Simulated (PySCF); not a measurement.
C3H9FSSi (SMILES C[Si](C)(S)CF)

The calculation's input:

```
{"job": {"kind": "nmr", "xc": "PBE0", "basis": "pcSseg-1"}, "charge": 0, "multiplicity": 1}
C     -0.158444     1.261275     1.301638
Si     0.042901     0.138250    -0.219334
C     -1.408938    -1.072371    -0.422771
S      0.284998     1.338923    -2.017888
C      1.705845    -0.818194    -0.131754
F      1.720566    -1.645276     0.973832
H     -0.162066     0.670158     2.212474
H     -1.091260     1.817552     1.264760
H      0.651972     1.981807     1.376983
H     -1.305540    -1.670630    -1.324425
H     -1.456970    -1.752151     0.422600
H     -2.360097    -0.549978    -0.481299
H     -0.900710     1.920667    -1.943068
H      2.566190    -0.151921    -0.032499
H      1.867138    -1.460120    -1.001161
```

Run with:

```sh
OMP_NUM_THREADS=1 python probes_run.py task.json out
```

Geometry: GFN2-xTB.

Method: PBE0/pcSseg-1, SCF density, gas phase, non-relativistic in PySCF 2.14.0.

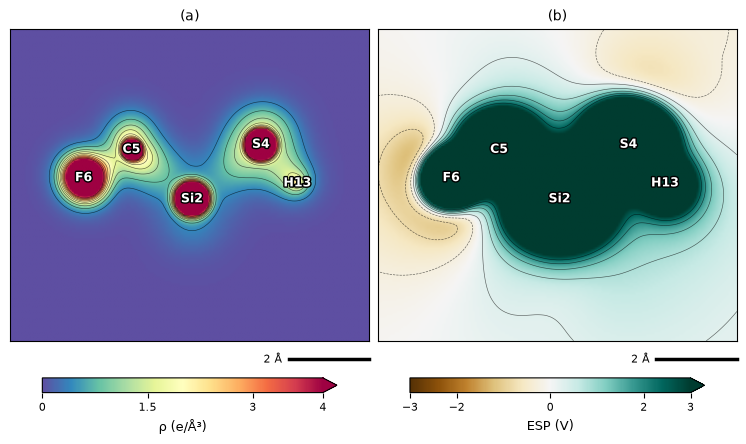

Figure 1. (a) electron density; (b) molecular electrostatic potential on the plane of atoms S4, Si2 and C5.

Question: Read the bonding off the picture.

Answer:
- The section cuts through Si, S, C, F and H sites.
- C–F (1.38 Å): ρ at the midpoint is about 2.1 e/Å³, with its minimum of 1.6 e/Å³ about 0.5 Å from C.
- C–Si (1.92 Å): the density is about 0.94 e/Å³ at the midpoint.
- Si–S (2.18 Å): ρ at the midpoint is about 0.8 e/Å³.
- S–H (1.32 Å): ρ is about 1.4 e/Å³ halfway.
- In this plane, outside the dense part of the molecule, the potential is most negative (−1.2 V) near F6.

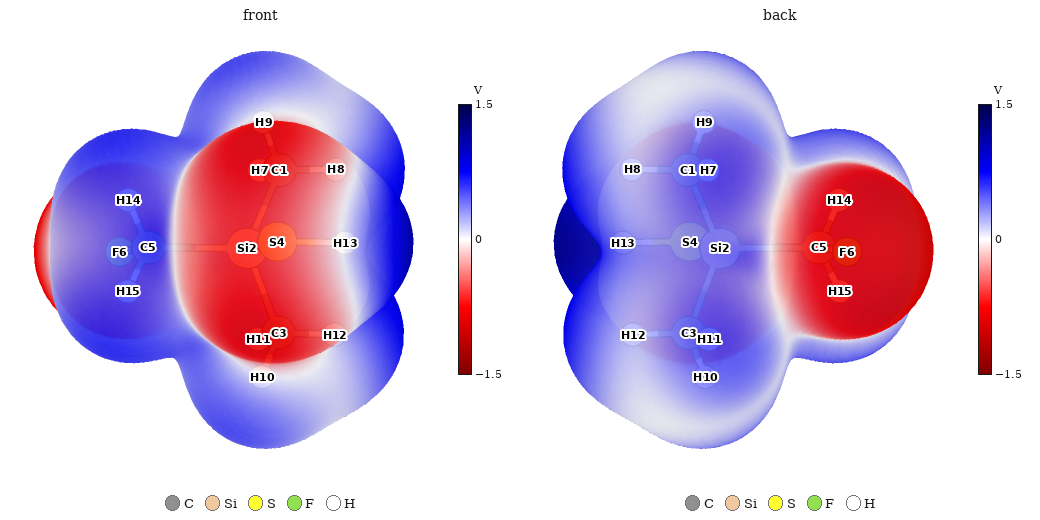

Figure 2. The molecular electrostatic potential painted on the density surface at 0.001 e/bohr³, seen from the front and from behind; red is negative and blue positive.

Question: Describe the electrostatic potential map.

Answer: The most negative region (about −1.0 V) lies over F6, the most positive (about +1.2 V) over Si2 and H13.

Question: How polar is the molecule by this calculation?

Answer: Its dipole moment is 1.62 D.

Timing: the PBE0/pcSseg-1 NMR shielding run behind this (15 atoms in its input) took 45 s of wall time on one thread of Arm Neoverse N1, with a peak memory of 0.7 GiB. The host was shared, so the time is rough.
